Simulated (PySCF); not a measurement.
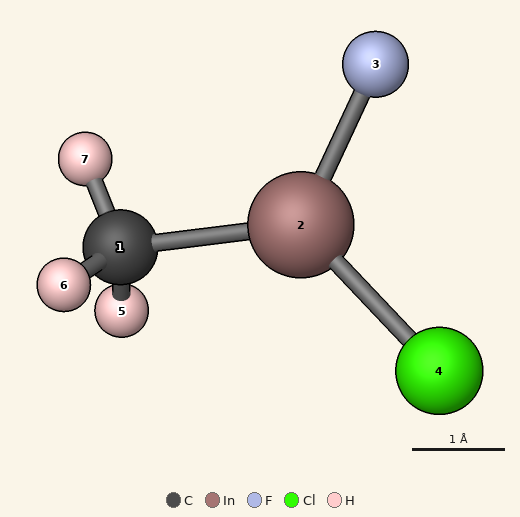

Figure 1. The structure as given in the input (ball-and-stick view, seen at a tilt; atoms are numbered from 1 in the order of the input). Sticks mark near contacts.

# CH3ClFIn: excited-state calculation

- system: CH3ClFIn, SMILES [CH3][In]([F])[Cl]
- method: TDA (TPSS0)/ANO-RCC-MB, RKS, sfX2C (PySCF 2.14.0)

The run did not end well. The geometry comes from this level: PBE0-D4/def2-TZVP.

Input (calc.py):
```python
# [CH3][In]([F])[Cl]
from pyscf import gto, dft, tdscf

mol = gto.M(
    atom='''
C   -0.390800   0.951400   0.427300
In   0.391000  -0.846100  -0.384300
F    2.306000  -1.125500  -0.600500
Cl  -0.728400  -2.728700  -1.135500
H   -1.112900   1.373000  -0.270800
H   -0.891300   0.725700   1.368500
H    0.426300   1.650400   0.595200
''',
    verbose=3,
    charge=0,
    spin=0,
    max_memory=1860,
    basis='ano-rcc-mb',
)

calc0 = dft.RKS(mol)
calc0.xc = 'tpss0'
calc0 = calc0.x2c()
calc0.diis = False
calc0.init_guess = '1e'
calc0.max_cycle = 64
calc0.kernel()

energy = calc0.e_tot
print('E(%s) = %.9f' % ('TPSS0', energy))

td = calc0.TDA()
td.nstates = 3
td.kernel()
td.analyze()
roots = td.e * 27.211386
osc = td.oscillator_strength()
print('state   eV      nm      f')
for i, (w, f) in enumerate(zip(roots, osc), 1):
    print('%3d %9.4f %8.1f %9.5f' % (i, w, 1239.842 / w, f))
```

Run on 1 thread of Arm Neoverse V1, 24 GiB of memory available, shared host.

Launch command:
```bash
OMP_NUM_THREADS=1 python calc.py
```

What the run reported:

- outcome: stopped at the time limit
- basis functions: 49
- wall time: 45 s
- peak memory: 0.3 GiB

Some settings of this run were drawn to be unusual or wrong (tied set to false; solver set to none (from DIIS); guess set to 1e (from minao); max_iter set to 64). The run was cut off by its time limit, so the output is incomplete.
